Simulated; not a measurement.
# CsPbCl3 (model cell, started as cubic perovskite with Pb in the octahedra): following an unstable mode, part 3 of 3

Which phase does CsPbCl3 (model cell, started as cubic perovskite with Pb in the octahedra) fall into along its unstable mode, and how much energy does it gain?

DFT PBEsol, scalar-relativistic, plane waves, PAW; PAW set soft_1.

So far. Step 5 (Energy along the mode, all amplitudes (two of the runs …): The lowest of the steps tried is the last one, at 0.6 Å, 10.2 meV/atom below the parent; the bottom of the well need not coincide with a step. Step 7 (The new phase in its own primitive cell): The largest force component left is 0.34 meV/Å and the pressure is 0.001 GPa, within the tolerances set. The cell now holds 34.58 Å³/atom. The relaxed cell has a, b, c = 7.817, 11.067, 7.995 Å (conventional setting).

## 8. Modes of the new phase, k-mesh 6×6×6

A relaxed structure may still be a saddle point, so its zone-centre modes are computed. The response to a homogeneous field gives the Born charges and the dielectric tensor.

input.yaml reads:

```yaml
crystal:
  lattice:
    - [-3.9086012444, 5.5332781271, 3.9976941485]
    - [3.9086012444, -5.5332781271, 3.9976941485]
    - [3.9086012444, 5.5332781271, -3.9976941485]
  atoms:
    - { symbol: Cs, position: [0.7616211591, 0.0116211591, 0.75] }
    - { symbol: Cs, position: [0.2383788409, 0.9883788409, 0.25] }
    - { symbol: Pb, position: [0.0, 0.5, 0.5] }
    - { symbol: Pb, position: [0.5, 0.5, 0.0] }
    - { symbol: Cl, position: [0.6687777983, 0.4187777983, 0.25] }
    - { symbol: Cl, position: [0.3312222017, 0.5812222017, 0.75] }
    - { symbol: Cl, position: [0.7955010658, 0.5, 0.7955010658] }
    - { symbol: Cl, position: [0.2044989342, 0.5, 0.2044989342] }
    - { symbol: Cl, position: [0.7955010658, 0.0, 0.2955010658] }
    - { symbol: Cl, position: [0.2044989342, 0.0, 0.7044989342] }
kpoints:
  mp_grid: { grid: [6, 6, 6] }
hamiltonian:
  xc: pbesol
  pseudopotentials: { kind: paw, paw: { folder: soft_1 }, xc_functional: pbe }
scf:
  occupations: { method: fixed }
output:
  eigenvalues: true
phonons:
  method: dfpt
  dielectric: true
  rigid_motions: translations
```

On the command line:

```sh
dft run input.yaml --threads 4 --pin off --max-ram 16384MiB --backend cpu --events-out ev --progress --plain --runs-dir out
```

Numbers of over 12 decimals in the logs are rounded to 6 here.

The program printed:

```text
[...]
Crystal: 10 atoms, lattice volume = 345.839 Å³
Basis set: ecut = 420 eV, 6759 PW (Γ), exchange–correlation on 108×108×108 points (8 copies of the dense FFT grid, shifted against one another)
Bands: 54, of which v1, the nominal top of the filled ones, is band 44 counted from 1 (43 counted from 0)
Symmetry: 8 space group operations
k-points: 112 of 216 (irreducible under 1 space group operation, time reversal used)
[...]
SCF iter   1: F=—  HF=-41068.620403 eV  |F-HF|=—  |Δ(HF+E_count)|=         —  Δρ=2.51e-2  dr2=5.27e0  ethr=3.10e-3  ⟨swp⟩=6.1  Hψ=23057  notcnv=0  defer=767
[...]
SCF iter  11: F=-41066.104763 eV  HF=-41066.104763 eV  |F-HF|=7.28e-12  |Δ(HF+E_count)|=  4.87e-10  Δρ=8.03e-8  dr2=3.21e-11  ethr=1.00e-12  ⟨swp⟩=21.6  Hψ=50984  notcnv=0
SCF 1 converged in 11 iterations: F = -41066.104763 eV  dr2 = 3.21e-11
[...]
NSCF: frozen V_eff on 5 k-points
DFPT response loops at Γ: preconditioner auto → Resta (q_TF=auto, 2.172 Å⁻¹)  ε∞=5.2 (no band partly filled); β = 1.00, the filter's whole step (`scf.mixing.beta` (0.50) is not read by the response loops at its default; to damp them type it under 1.00, their step now; it binds the ground state too); Broyden in place of MSR1
── the response to a field inside a basis, on 6×6×6 k-points: an SCF that follows is theirs, and a resumed run solves both again ──
Bands: 45, of which v1, the nominal top of the filled ones, is band 44 counted from 1 (43 counted from 0)
k-points: 45 of 216
[...]
Eigensolver: Dense (45 Hₖ)
SCF iter   1: F=—  HF=-41065.919650 eV  |F-HF|=—  |Δ(HF+E_count)|=         —  Δρ=3.56e-4  dr2=1.54e-4  ethr=1.00e-1
[...]
SCF iter   5: F=-41065.919745 eV  HF=-41065.919745 eV  |F-HF|=5.01e-9  |Δ(HF+E_count)|=   1.96e-7  Δρ=8.44e-7  dr2=6.30e-9  ethr=1.41e-10
SCF 1 converged in 5 iterations: F = -41065.919745 eV  dr2 = 6.30e-9
[...]
SCF converged after 11 iterations
Free energy (F): -41066.104763 eV
[...]
Internal energy: -41066.104763 eV  (E = F + TS)
E sigma→0 (E₀):  -41066.104763 eV
Fermi energy:    3.742121 eV
[...]
--- Band table (eV; the first three rows and the last of 112) ---
  k-point 0: bands = [... 40 lower, 1.7819, 1.8237, 1.8944, 3.7421, 5.9569, 5.9884, 6.0544, 7.6793, ... 6 higher]
  k-point 1: bands = [... 40 lower, 1.7654, 1.7670, 1.9204, 3.4145, 6.2260, 6.2679, 6.3420, 7.8570, ... 6 higher]
  k-point 2: bands = [... 40 lower, 1.6999, 1.7301, 1.9802, 2.7675, 6.8360, 6.9677, 7.0238, 8.1002, ... 6 higher]
  k-point 111: bands = [... 40 lower, 1.5551, 1.8702, 2.2535, 2.9897, 6.3429, 6.4847, 6.8626, 8.6768, ... 6 higher]
--- Phonons (Γ-DFPT): 12 representative perturbations + reference, on 112 of 216 k-points (Σ response iterations 42) ---
  k mesh reduced under 1 symmetry operation, with k and −k counted as one. Each operation leaves every solved perturbation unchanged. A smaller set is not considered because the run solves the response to a homogeneous field
  ASR residual: 1.451e-4 → 0.000e0 eV/Å²; symmetrization residual: 1.845e-5 eV/Å²
  ASR residual per site (eV/Å²): 2.60e-5 2.60e-5 6.08e-5 6.08e-5 1.45e-4 1.45e-4 3.29e-5 3.29e-5 3.29e-5 3.29e-5
  Γ frequencies (cm⁻¹): -13.95 0.00 0.00 0.00 1.42 39.73 41.01 43.11 44.54 46.34 48.44 49.16 57.13 63.62 64.49 72.43 76.47 77.53 87.98 95.13 95.41 98.75 105.98 108.39 110.81 114.50 119.81 200.32 201.63 246.22
  ε∞ (high-frequency dielectric tensor):
        3.865262     0.000000     0.000000
        0.000000     3.850153     0.000000
        0.000000     0.000000     3.960791
  softest optical mode at Γ: -13.95 cm⁻¹; the repairs (sum rule, projections) moved no ω² at Γ by more than (2.33 cm⁻¹)²
  Born effective charges Z* (e; rows j = field, columns β = displacement):
    site 0:
         1.29490   -0.00000    0.00000
         0.00000    1.25621    0.00000
         0.00000   -0.00000    1.36021
    site 1:
         1.29490   -0.00000    0.00000
         0.00000    1.25621    0.00000
         0.00000   -0.00000    1.36021
    site 2:
         3.66025   -0.00000    0.00000
         0.00000    3.80477    0.31835
         0.00000   -0.54350    3.90285
    site 3:
         3.66025   -0.00000    0.00000
         0.00000    3.80477   -0.31835
         0.00000    0.54350    3.90285
    site 4:
        -0.70926   -0.00000    0.00000
         0.00000   -3.50441    0.00000
         0.00000   -0.00000   -0.85686
    site 5:
        -0.70926   -0.00000    0.00000
         0.00000   -3.50441    0.00000
         0.00000   -0.00000   -0.85686
    site 6:
        -2.12295   -0.00000    1.42293
         0.00000   -0.77828   -0.00000
         1.36129   -0.00000   -2.20310
    site 7:
        -2.12295   -0.00000    1.42293
         0.00000   -0.77828   -0.00000
         1.36129    0.00000   -2.20310
    site 8:
        -2.12295    0.00000   -1.42293
         0.00000   -0.77828   -0.00000
        -1.36129   -0.00000   -2.20310
    site 9:
        -2.12295    0.00000   -1.42293
         0.00000   -0.77828   -0.00000
        -1.36129    0.00000   -2.20310
  Z* charge neutrality: 1.974e-2 e pre-enforcement
  solved inside a basis spanned on kpoints, on 6×6×6 k-points, its susceptibility summed on 8×10×8: ε∞ is read to err by 1.3e-2, Z* by 2.3e-2 e (field_mesh: kpoints solves on kpoints); Z* is corrected for what the basis lacks
  optical modes at Γ without the LO–TO term, one row a degenerate level:
      ω (cm⁻¹)  modes    IR ((D/Å)²/amu)
        -13.95      1             0.0000
          1.42      1             0.9370
         39.73      1             0.0000
         41.01      1             0.1761
         43.11      1             0.0000
         44.54      1             0.0000
         46.34      1             0.0042
[...]
optical modes at Γ + LO–TO along q̂ = [1.0000, 0.0000, 0.0000]:
      ω (cm⁻¹)  modes    IR ((D/Å)²/amu)
[...]
optical modes at Γ + LO–TO along q̂ = [0.0000, 1.0000, 0.0000]:
      ω (cm⁻¹)  modes    IR ((D/Å)²/amu)
[...]
optical modes at Γ + LO–TO along q̂ = [0.0000, 0.0000, 1.0000]:
      ω (cm⁻¹)  modes    IR ((D/Å)²/amu)
[...]
87.98      1             0.0000
         95.13      1             0.0000
         95.41      1             0.0000
         98.75      1             0.1577
        106.13      1             0.0023
        108.39      1             0.0000
        110.81      1            18.9152
        114.50      1            19.9019
        200.32      1             0.0000
        201.63      1             0.0000
        218.83      1            22.3480
        246.22      1             0.0000
```

Wall time 26 min (4 threads of Arm Neoverse V1, shared host); peak memory 8.7 GiB; 1.7 h of CPU time.

Numbers from this step:

```yaml
sum_rule_residual_before_enforcement: 1.45e-4 eV/Å²
miss_of_the_charge_sum_rule: 0.01974 e
estimated_error_of_the_dielectric_tensor: 0.01347
estimated_error_of_the_born_charges: 0.02307 e
point_group: mmm
highest_optical_mode_at_the_zone_centre_no_lo_to_term: 246.2 cm⁻¹
lowest_optical_zone_centre_mode: -13.95 cm⁻¹
mean_high_frequency_dielectric_constant: 3.892
largest_born_charge_third_of_the_trace: 3.789 e
top_of_the_zone_centre_spectrum_with_the_field: 246.2 cm⁻¹
```

Without the LO-TO term. Patterns of degenerate modes are one choice out of their space. Modes at Γ, with each element's share of the kinetic energy (negative means imaginary):

```
mode  frequency (cm⁻¹)  symmetry  Cs %  Pb %  Cl %
   1             -13.9       B2g    32     0    68
   2               0.0  acoustic    30    46    24
   3               0.0  acoustic    30    46    24
   4               0.0  acoustic    30    46    24
   5               1.4       B3u    35     4    61
   6              39.7       B3g   100     0     0
   7              41.0       B2u    64    32     4
   8              43.1       B1g     0     0   100
   9              44.5       B2g    68     0    32
  10              46.3       B1u    54    40     5
  11              48.4        Ag    96     0     4
  12              49.2       B3u    28    33    39
  13              57.1        Au     0    11    89
  14              63.6       B2u     6    25    69
  15              64.5       B3u     7     2    91
  16              72.4        Ag     3     0    97
  17              76.5       B1u    10    18    72
  18              77.5       B1u     4    39    57
  19              88.0       B2g     0     0   100
  20              95.1        Au     0    89    11
  21              95.4       B3g     0     0   100
  22              98.8       B2u     0    78    22
  23             106.0       B1u     2    46    53
  24             108.4        Ag     2     0    98
  25             110.8       B2u     0    18    82
  26             114.5       B3u     0    15    85
  27             119.8       B1u     0    11    89
  28             200.3       B3g     0     0   100
  29             201.6       B1g     0     0   100
  30             246.2       B3g     0     0   100
```

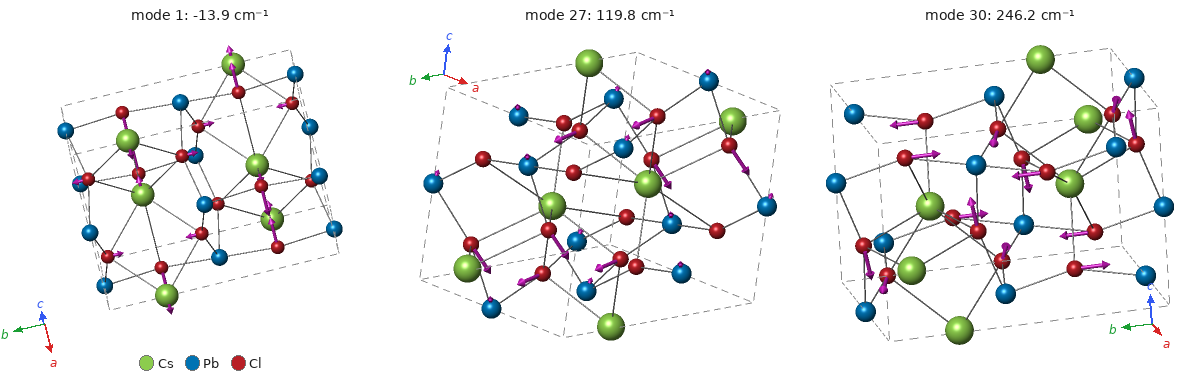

Displacement patterns of modes 1, 27 and 30 at Γ; arrows are exaggerated. Some periodic images of atoms are drawn too.

Optical modes at the zone centre, without and with the macroscopic field of the longitudinal modes; each column is sorted by frequency, so a row need not hold one and the same mode. Modes with and without the field, by row:

```
rank among optical modes  no field (cm⁻¹)  q along (1, 0, 0) (cm⁻¹)  q along (0, 1, 0) (cm⁻¹)  q along (0, 0, 1) (cm⁻¹)
                       1            -13.9                     -13.9                     -13.9                     -13.9
                       2              1.4                      20.2                       1.4                       1.4
                       3             39.7                      39.7                      39.7                      39.7
                       4               41                        41                      41.6                        41
                       5             43.1                      43.1                      43.1                      43.1
                       6             44.5                      44.5                      44.5                      44.5
                       7             46.3                      46.3                      46.3                      46.4
                       8             48.4                      48.4                      48.4                      48.4
                       9             49.2                      49.3                      49.2                      49.2
                      10             57.1                      57.1                      57.1                      57.1
                      11             63.6                      63.6                      64.5                      63.6
                      12             64.5                      65.5                      68.8                      64.5
                      13             72.4                      72.4                      72.4                      72.4
                      14             76.5                      76.5                      76.5                      77.5
                      15             77.5                      77.5                      77.5                      85.7
                      16               88                        88                        88                        88
                      17             95.1                      95.1                      95.1                      95.1
                      18             95.4                      95.4                      95.4                      95.4
                      19             98.8                      98.8                      98.8                      98.8
                      20              106                       106                       106                     106.1
                      21            108.4                     108.4                     108.4                     108.4
                      22            110.8                     110.8                     114.5                     110.8
                      23            114.5                     119.8                     119.8                     114.5
                      24            119.8                     200.3                     200.3                     200.3
                      25            200.3                     201.6                     201.6                     201.6
                      26            201.6                     215.4                     213.8                     218.8
                      27            246.2                     246.2                     246.2                     246.2
```

Born charge (rows field, columns displacement) (e), principal values of the symmetric part by kind of site:

```
atom  atoms with these values    low  middle   high   mean
 Cs1                        2   1.26    1.29   1.36   1.30
 Pb3                        2   3.66    3.73   3.98   3.79
 Cl5                        2  -3.50   -0.86  -0.71  -1.69
 Cl7                        4  -3.56   -0.78  -0.77  -1.70
```

In full for Cl7:

```
-2.12  0.00  1.42
 0.00 -0.78  0.00
 1.36  0.00 -2.20
```

High-frequency dielectric tensor:

```
3.87 0.00 0.00
0.00 3.85 0.00
0.00 0.00 3.96
```

Transverse modes; imaginary modes are left out. Infrared lines, with heights relative to the strongest:

```
position (cm⁻¹)  lines merged  relative intensity
              1             1                 4.7
             40             1                 0.0
             41             1                 0.9
             43             1                 0.0
             44             1                 0.0
             46             1                 0.0
             48             1                 0.0
             49             1                 0.2
             57             1                 0.0
             64             2                  12
             72             1                 0.0
             76             1                  23
             78             1                 0.4
             88             1                 0.0
             95             2                 0.0
             99             1                 0.8
            106             1                 0.8
            108             1                 0.0
            111             1                  95
            114             1                 100
            120             1                  88
            200             1                 0.0
            202             1                 0.0
            246             1                 0.0
```

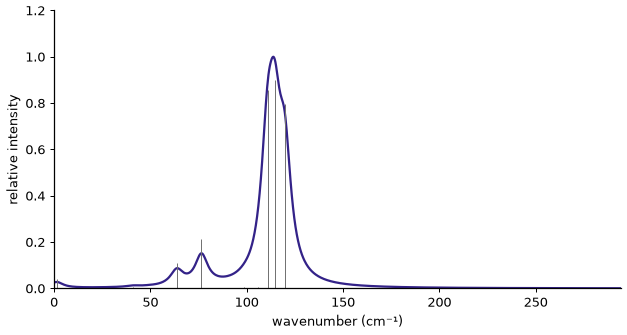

The infrared spectrum, broadened with Lorentzians of width 8 cm⁻¹; bars mark the lines.

Before it was imposed, the acoustic sum rule was missed by 1.5e-4 eV/Å² and the charge sum rule by 0.020 e. Small misses are needed for a sound result but don't prove that mesh and cutoff are converged. The lowest optical mode is imaginary, 13.9i cm⁻¹, so the energy falls along it.

## 9. What came out

- unstable mode of the parent: q = (-0.5, -0.5, -0.5), 48i cm⁻¹
- depth at the lowest point sampled: 10.2 meV/atom
- largest atomic shift at that point: 0.6 Å
- space group reached (within 0.01 Å): Imma
- energy gained over the parent (first relaxation, on the mesh of the frozen mode): 14.0 meV/atom
- volume per atom, phase reached: 34.6 Å³
- gap on the k-mesh, phase reached: 2.21 eV
- lowest optical zone-centre mode, phase reached: -13.9 cm⁻¹
- highest optical mode at the zone centre (no LO-TO term), phase reached: 246 cm⁻¹

**Reading.** Along this mode the structure falls into Imma, 14.0 meV/atom below the parent. At the parent's cell the well is 10.15 meV/atom deep on the steps tried, with its lowest point at a shift of 0.6 Å. That is the last step tried, so the steps alone don't bracket the bottom of the well. Relaxing atoms and cell changes the gain by +3.87 meV/atom against the lowest step (energies at zero smearing). The new phase still has an imaginary mode at the zone centre of its cell, so it is a saddle point on the way to a lower structure. Of the 4 patterns followed to their end from this parent, this one ends 0.503 meV/atom above the lowest, I4/mcm. Another end point lies within 1 meV/atom; how such a difference moves with mesh and cutoff was not tested. Each path keeps the symmetry of its pattern, so a lower phase may lie along a pattern not tried. Spin-orbit coupling is left out, which can matter for the heavy elements here. The PAW files were made for PBE and serve the other functionals too. The starting cell was built on a prototype and not taken from a measurement, so the phase need not exist.

[Logs are printed without paths, hosts, clocks, repeated set-up lines and the standing remarks that a program may print on its own settings, such as how far it seeks lower states.]

[Hosts, paths, dates, database ids (printed as entryN), source tags and the programs' standing remarks are cut or masked in the printed files.]
